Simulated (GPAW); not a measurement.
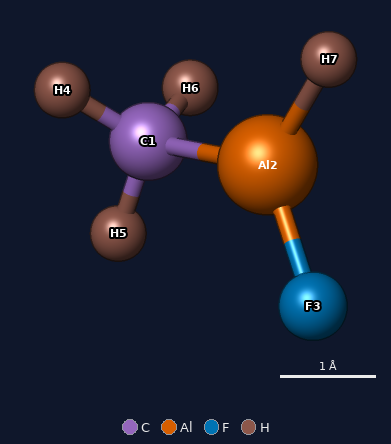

Fig. 1: The structure as given in the input (ball-and-stick view, seen at a tilt; atoms are numbered from 1 in the order of the input). Sticks mark near contacts. Bond lengths as drawn: Al–C 1.98 Å, Al–F 1.65 Å, Al–H 1.53 Å and C–H 1.09 to 1.10 Å.

Molecular dynamics, with input and output: CH$_{4}$AlF

CH$_{4}$AlF, SMILES [CH3][AlH][F], computed with WC/dzp, RKS, scalar-relativistic datasets (GPAW 26.7.0).

The geometry comes from this level: GFN2-xTB.

### Input (run.py)
```python
import numpy as np
from ase import Atoms, units
from ase.md.nvtberendsen import NVTBerendsen
from ase.md.velocitydistribution import MaxwellBoltzmannDistribution, Stationary, ZeroRotation
from ase.units import Bohr
from gpaw import GPAW, setup_paths
from gpaw.atom.configurations import parameters
from gpaw.atom.generator import Generator

positions_bohr = np.array(
              [[ -1.324396,   1.063103,  -0.458202],
               [  1.549027,  -1.170855,   0.437377],
               [  1.494206,  -3.072449,   2.910518],
               [ -0.801093,   3.062131,  -0.481540],
               [ -2.873083,   0.852285,   0.901758],
               [ -2.099448,   0.654733,  -2.329409],
               [  4.054804,  -1.388930,  -0.980503]])
atoms = Atoms('CAlFHHHH', positions=positions_bohr * Bohr)
atoms.center(vacuum=5.0)

for symbol in ['Al', 'C', 'F', 'H']:
    Generator(symbol, xcname='WC', scalarrel=True, nofiles=True, txt=None).run(**parameters[symbol])
setup_paths.insert(0, '.')

gpaw_calc = GPAW(mode='lcao',
                 occupations={'name': 'methfessel-paxton', 'width': 0.1},
                 h=0.22,
                 symmetry='off',
                 xc='WC',
                 basis='dzp',
                 maxiter=100,
                 txt='run.txt')
atoms.calc = gpaw_calc

rng = np.random.default_rng(175)
MaxwellBoltzmannDistribution(atoms, temperature_K=800, rng=rng)
Stationary(atoms)
ZeroRotation(atoms)
dyn = NVTBerendsen(atoms, timestep=0.5 * units.fs, temperature_K=800, taut=50 * units.fs, trajectory='md.traj', logfile='-')
dyn.run(20)
```

Launched with:
```bash
OMP_NUM_THREADS=1 python run.py
```

### Log
```
DeprecationWarning: Use thermalize_momenta
Time[ps]      Etot[eV]     Epot[eV]     Ekin[eV]    T[K]
0.0000         -29.7887     -31.1506       1.3619  1505.1
0.0005         -29.7940     -31.1058       1.3118  1449.8
0.0010         -29.7974     -31.0059       1.2085  1335.6
0.0015         -29.8000     -30.8921       1.0921  1207.0
0.0020         -29.8025     -30.8033       1.0009  1106.2
0.0025         -29.8068     -30.7555       0.9486  1048.4
0.0030         -29.8109     -30.7354       0.9245  1021.8
0.0035         -29.8132     -30.7177       0.9044   999.6
0.0040         -29.8142     -30.6788       0.8646   955.6
0.0045         -29.8147     -30.6087       0.7940   877.5
0.0050         -29.8136     -30.5091       0.6955   768.6
0.0055         -29.8102     -30.3945       0.5843   645.7
0.0060         -29.8062     -30.2872       0.4810   531.5
0.0065         -29.8020     -30.2053       0.4033   445.7
0.0070         -29.7980     -30.1622       0.3642   402.5
0.0075         -29.7944     -30.1654       0.3711   410.1
0.0080         -29.7915     -30.2163       0.4248   469.5
0.0085         -29.7897     -30.3100       0.5203   575.1
0.0090         -29.7896     -30.4358       0.6462   714.2
0.0095         -29.7914     -30.5764       0.7850   867.6
0.0100         -29.7951     -30.7093       0.9142  1010.3
```

### Trajectory as extended XYZ (Å, eV, eV/Å), 21 frames, from step=0 to step=20
```
7
Properties=species:S:1:pos:R:3:forces:R:3 step=0 time_fs=0.0 energy=-31.15062 temperature=1505.1
C     5.8195    7.1884    5.9902    0.6839  -0.7708   0.5686
Al    7.3401    6.0063    6.4641   -0.8867   1.0016  -0.6610
F     7.3111    5.0000    7.7729   -0.0757  -0.8189   0.8641
H     6.0964    8.2463    5.9779    0.3460   0.5860   0.0594
H     5.0000    7.0769    6.7099   -0.4460  -0.0478   0.3906
H     5.4094    6.9723    5.0000   -0.1901  -0.2275  -0.6696
H     8.6661    5.8909    5.7138    0.7394   0.0548  -0.5256
7
Properties=species:S:1:pos:R:3:forces:R:3 step=1 time_fs=0.5 energy=-31.10581 temperature=1449.8
C     5.8205    7.1817    5.9942    1.1439  -1.1591   0.5066
Al    7.3382    6.0078    6.4633   -0.4862   0.8981  -0.7786
F     7.3107    5.0003    7.7737   -0.0521  -0.7781   0.7934
H     6.0790    8.2194    5.9760    0.7252   1.5644   0.0948
H     5.0093    7.1101    6.6970   -1.0548  -0.2757   0.7744
H     5.4466    6.9999    4.9990   -0.4521  -0.4619  -1.1150
H     8.6838    5.8926    5.6878    0.3595   0.0724  -0.2838
7
Properties=species:S:1:pos:R:3:forces:R:3 step=2 time_fs=1.0 energy=-31.00588 temperature=1335.6
C     5.8218    7.1747    5.9983    1.4917  -1.6232   0.4030
Al    7.3362    6.0093    6.4625   -0.1159   0.7924  -0.8738
F     7.3102    5.0005    7.7746   -0.0294  -0.7340   0.7175
H     6.0632    8.1964    5.9744    1.0809   2.4540   0.1312
H     5.0161    7.1427    6.6861   -1.5956  -0.5287   1.1065
H     5.4827    7.0263    4.9953   -0.6606  -0.7012  -1.4468
H     8.7022    5.8946    5.6611   -0.0057   0.0880  -0.0674
7
Properties=species:S:1:pos:R:3:forces:R:3 step=3 time_fs=1.5 energy=-30.89207 temperature=1207.0
C     5.8233    7.1674    6.0025    1.6705  -1.9791   0.2483
Al    7.3342    6.0110    6.4615    0.2177   0.6822  -0.9435
F     7.3098    5.0005    7.7756   -0.0061  -0.6866   0.6368
H     6.0500    8.1794    5.9731    1.3836   3.0644   0.1619
H     5.0189    7.1740    6.6778   -1.9858  -0.6071   1.3048
H     5.5170    7.0511    4.9882   -0.8195  -0.8243  -1.5760
H     8.7206    5.8968    5.6343   -0.3376   0.1171   0.0984
7
Properties=species:S:1:pos:R:3:forces:R:3 step=4 time_fs=2.0 energy=-30.80335 temperature=1106.2
C     5.8252    7.1598    6.0067    1.6419  -1.9936   0.0464
Al    7.3323    6.0126    6.4605    0.5166   0.5657  -0.9834
F     7.3094    5.0005    7.7767    0.0173  -0.6365   0.5530
H     6.0401    8.1698    5.9722    1.5915   3.3117   0.2033
H     5.0170    7.2039    6.6726   -2.1444  -0.6526   1.2962
H     5.5493    7.0739    4.9773   -0.8600  -0.8555  -1.4671
H     8.7380    5.8994    5.6079   -0.6067   0.1244   0.2673
7
Properties=species:S:1:pos:R:3:forces:R:3 step=5 time_fs=2.5 energy=-30.75547 temperature=1048.4
C     5.8274    7.1518    6.0109    1.3919  -1.6474  -0.1653
Al    7.3304    6.0144    6.4594    0.7835   0.4399  -0.9965
F     7.3090    5.0005    7.7778    0.0392  -0.5831   0.4682
H     6.0339    8.1682    5.9719    1.6726   3.1502   0.2500
H     5.0099    7.2323    6.6706   -2.0427  -0.7784   1.1034
H     5.5794    7.0947    4.9630   -0.8301  -0.8701  -1.1367
H     8.7540    5.9024    5.5821   -0.8119   0.1313   0.4091
7
Properties=species:S:1:pos:R:3:forces:R:3 step=6 time_fs=3.0 energy=-30.73543 temperature=1021.8
C     5.8298    7.1434    6.0151    0.9342  -0.9813  -0.3717
Al    7.3286    6.0162    6.4582    1.0235   0.3051  -0.9844
F     7.3086    5.0003    7.7790    0.0608  -0.5286   0.3844
H     6.0317    8.1742    5.9722    1.6499   2.6386   0.3096
H     4.9978    7.2588    6.6713   -1.7192  -0.9088   0.7324
H     5.6074    7.1135    4.9460   -0.8102  -0.9178  -0.6772
H     8.7679    5.9057    5.5574   -0.9856   0.1344   0.5478
7
Properties=species:S:1:pos:R:3:forces:R:3 step=7 time_fs=3.5 energy=-30.71766 temperature=999.6
C     5.8325    7.1349    6.0192    0.3910   0.0100  -0.5848
Al    7.3268    6.0180    6.4569    1.2401   0.1611  -0.9502
F     7.3081    5.0001    7.7803    0.0822  -0.4713   0.3010
H     6.0334    8.1865    5.9732    1.5514   1.8794   0.3741
H     4.9816    7.2832    6.6738   -1.2299  -0.9898   0.2882
H     5.6334    7.1301    4.9274   -0.7823  -0.9573  -0.1458
H     8.7793    5.9094    5.5340   -1.1387   0.1215   0.6611
7
Properties=species:S:1:pos:R:3:forces:R:3 step=8 time_fs=4.0 energy=-30.67881 temperature=955.6
C     5.8352    7.1263    6.0232   -0.1254   1.1147  -0.7692
Al    7.3252    6.0198    6.4556    1.4349   0.0113  -0.8972
F     7.3077    4.9999    7.7816    0.1019  -0.4123   0.2192
H     6.0387    8.2035    5.9751    1.4019   0.9914   0.4303
H     4.9624    7.3052    6.6769   -0.6700  -1.0736  -0.1738
H     5.6575    7.1446    4.9085   -0.7188  -0.9854   0.3832
H     8.7881    5.9135    5.5123   -1.2545   0.1252   0.7299
7
Properties=species:S:1:pos:R:3:forces:R:3 step=9 time_fs=4.5 energy=-30.60867 temperature=877.5
C     5.8379    7.1181    6.0270   -0.6329   2.1593  -0.9261
Al    7.3237    6.0216    6.4541    1.6087  -0.1418  -0.8294
F     7.3073    4.9996    7.7829    0.1205  -0.3528   0.1396
H     6.0473    8.2229    5.9781    1.2452   0.1251   0.4798
H     4.9416    7.3248    6.6797   -0.1188  -1.2085  -0.5811
H     5.6797    7.1567    4.8905   -0.6591  -0.9787   0.8090
H     8.7937    5.9179    5.4923   -1.3209   0.1251   0.7944
7
Properties=species:S:1:pos:R:3:forces:R:3 step=10 time_fs=5.0 energy=-30.50909 temperature=768.6
C     5.8404    7.1102    6.0307   -1.1013   3.0912  -1.0762
Al    7.3223    6.0235    6.4526    1.7606  -0.2948  -0.7495
F     7.3069    4.9992    7.7842    0.1388  -0.2930   0.0604
H     6.0589    8.2426    5.9823    1.0705  -0.6399   0.5234
H     4.9204    7.3416    6.6811    0.3723  -1.3514  -0.9087
H     5.7003    7.1666    4.8746   -0.6485  -0.9640   1.1998
H     8.7961    5.9228    5.4743   -1.3882   0.1094   0.8841
7
Properties=species:S:1:pos:R:3:forces:R:3 step=11 time_fs=5.5 energy=-30.39448 temperature=645.7
C     5.8427    7.1030    6.0341   -1.4858   3.8605  -1.2168
Al    7.3211    6.0252    6.4511    1.8886  -0.4451  -0.6595
F     7.3066    4.9988    7.7856    0.1559  -0.2326  -0.0186
H     6.0729    8.2610    5.9877    0.9073  -1.2266   0.5473
H     4.9000    7.3552    6.6803    0.7579  -1.4690  -1.1626
H     5.7193    7.1742    4.8615   -0.6527  -0.9399   1.5256
H     8.7951    5.9280    5.4585   -1.4350   0.0942   0.9497
7
Properties=species:S:1:pos:R:3:forces:R:3 step=12 time_fs=6.0 energy=-30.28716 temperature=531.5
C     5.8447    7.0966    6.0373   -1.7648   4.4556  -1.3151
Al    7.3201    6.0270    6.4494    1.9892  -0.5892  -0.5614
F     7.3062    4.9984    7.7869    0.1717  -0.1724  -0.0961
H     6.0891    8.2765    5.9945    0.7801  -1.6484   0.5455
H     4.8814    7.3655    6.6768    1.0845  -1.5341  -1.3330
H     5.7367    7.1798    4.8521   -0.6537  -0.9142   1.7370
H     8.7906    5.9336    5.4449   -1.4421   0.0858   0.9738
7
Properties=species:S:1:pos:R:3:forces:R:3 step=13 time_fs=6.5 energy=-30.20531 temperature=445.7
C     5.8464    7.0911    6.0402   -1.9455   4.8889  -1.3758
Al    7.3192    6.0287    6.4477    2.0598  -0.7261  -0.4565
F     7.3059    4.9980    7.7883    0.1869  -0.1137  -0.1715
H     6.1071    8.2883    6.0027    0.6504  -1.9530   0.5447
H     4.8653    7.3722    6.6701    1.3403  -1.5760  -1.4256
H     5.7525    7.1833    4.8468   -0.6674  -0.8861   1.8611
H     8.7826    5.9395    5.4336   -1.4195   0.0858   0.9718
7
Properties=species:S:1:pos:R:3:forces:R:3 step=14 time_fs=7.0 energy=-30.16218 temperature=402.5
C     5.8477    7.0865    6.0429   -2.0444   5.1766  -1.4101
Al    7.3186    6.0304    6.4460    2.0961  -0.8533  -0.3456
F     7.3056    4.9976    7.7896    0.2025  -0.0573  -0.2450
H     6.1267    8.2955    6.0121    0.5095  -2.1496   0.5278
H     4.8522    7.3753    6.6600    1.5188  -1.5894  -1.4461
H     5.7667    7.1848    4.8460   -0.6557  -0.8592   1.8981
H     8.7711    5.9458    5.4246   -1.3844   0.0904   0.9507
7
Properties=species:S:1:pos:R:3:forces:R:3 step=15 time_fs=7.5 energy=-30.16542 temperature=410.1
C     5.8485    7.0829    6.0453   -2.0626   5.3316  -1.4171
Al    7.3181    6.0320    6.4442    2.0936  -0.9694  -0.2282
F     7.3053    4.9971    7.7909    0.2184  -0.0037  -0.3154
H     6.1475    8.2977    6.0230    0.3711  -2.2781   0.5018
H     4.8427    7.3747    6.6463    1.6058  -1.5654  -1.4034
H     5.7793    7.1843    4.8498   -0.6482  -0.8284   1.8502
H     8.7561    5.9523    5.4179   -1.3458   0.1011   0.9374
7
Properties=species:S:1:pos:R:3:forces:R:3 step=16 time_fs=8.0 energy=-30.21632 temperature=469.5
C     5.8490    7.0805    6.0475   -1.9900   5.3630  -1.3859
Al    7.3177    6.0335    6.4424    2.0481  -1.0734  -0.1029
F     7.3050    4.9967    7.7922    0.2350   0.0466  -0.3828
H     6.1692    8.2945    6.0351    0.2415  -2.3457   0.4711
H     4.8368    7.3703    6.6293    1.6040  -1.5085  -1.3045
H     5.7904    7.1819    4.8580   -0.6638  -0.7937   1.7111
H     8.7378    5.9592    5.4134   -1.2837   0.0947   0.9065
7
Properties=species:S:1:pos:R:3:forces:R:3 step=17 time_fs=8.5 energy=-30.30998 temperature=575.1
C     5.8490    7.0791    6.0493   -1.8150   5.2710  -1.3073
Al    7.3176    6.0350    6.4406    1.9550  -1.1653   0.0319
F     7.3047    4.9963    7.7934    0.2529   0.0931  -0.4460
H     6.1915    8.2857    6.0484    0.1490  -2.3492   0.4394
H     4.8348    7.3625    6.6091    1.5089  -1.4270  -1.1563
H     5.7998    7.1776    4.8705   -0.6628  -0.7543   1.4868
H     8.7162    5.9665    5.4111   -1.1717   0.0951   0.8578
7
Properties=species:S:1:pos:R:3:forces:R:3 step=18 time_fs=9.0 energy=-30.43578 temperature=714.2
C     5.8487    7.0787    6.0509   -1.5284   5.0519  -1.1751
Al    7.3176    6.0363    6.4388    1.8113  -1.2452   0.1776
F     7.3045    4.9959    7.7946    0.2719   0.1355  -0.5042
H     6.2142    8.2714    6.0628    0.0698  -2.2779   0.4250
H     4.8362    7.3512    6.5862    1.2970  -1.2957  -0.9772
H     5.8076    7.1717    4.8865   -0.6715  -0.7119   1.1417
H     8.6917    5.9741    5.4109   -1.0142   0.0957   0.7887
7
Properties=species:S:1:pos:R:3:forces:R:3 step=19 time_fs=9.5 energy=-30.57644 temperature=867.6
C     5.8480    7.0794    6.0523   -1.1236   4.6988  -0.9868
Al    7.3178    6.0375    6.4370    1.6148  -1.3143   0.3376
F     7.3043    4.9955    7.7957    0.2921   0.1739  -0.5582
H     6.2369    8.2517    6.0782   -0.0369  -2.1279   0.4142
H     4.8407    7.3370    6.5609    0.9884  -1.1259  -0.7102
H     5.8137    7.1641    4.9053   -0.6642  -0.6617   0.7407
H     8.6647    5.9819    5.4126   -0.8443   0.0902   0.6949
7
Properties=species:S:1:pos:R:3:forces:R:3 step=20 time_fs=10.0 energy=-30.70925 temperature=1010.3
C     5.8471    7.0810    6.0535   -0.6038   4.2152  -0.7482
Al    7.3181    6.0386    6.4352    1.3653  -1.3765   0.5154
F     7.3042    4.9951    7.7968    0.3135   0.2090  -0.6081
H     6.2595    8.2270    6.0947   -0.1213  -1.8199   0.3917
H     4.8475    7.3201    6.5339    0.5290  -0.9135  -0.3592
H     5.8181    7.1550    4.9259   -0.6390  -0.6030   0.2016
H     8.6356    5.9901    5.4160   -0.6803   0.0810   0.5670
```

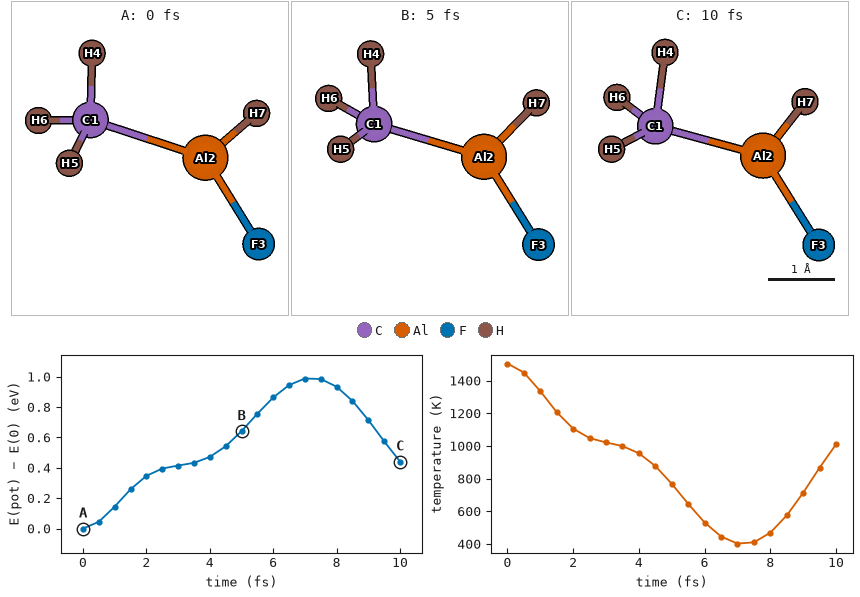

Fig. 2: Frames of the molecular dynamics (ball-and-stick, seen at a tilt) above the curves, on which the letters mark them. The trajectory kept here has 21 frames over 10 fs. The temperature starts at 1505 K, ranges from 403 to 1505 K and averages 622 K over the second half. The potential energy ends 0.441 eV above its first value. After an unweighted best fit of the last frame on the first, the root-mean-square displacement is 0.23 Å.

### Key numbers

| quantity | value |
| --- | --- |
| outcome | finished |
| mean temperature over the second half | 622 K |
| trajectory | 21 frames kept, 10 fs |
| basis functions (step not recorded) | 59 |
| hardware | 1 thread of Arm Neoverse V2, 24 GiB of memory available, shared host |
| wall time | 1.9 min |
| peak memory | 0.57 GiB |

Settings chosen away from the usual ones: smear set to methfessel-paxton; width set to 0.1. Further notes kept with the run: datasets made with stock radii, not tested. On so coarse a grid the energy depends on the position of the molecule, which gives spurious forces. So short a trajectory is not equilibrated.
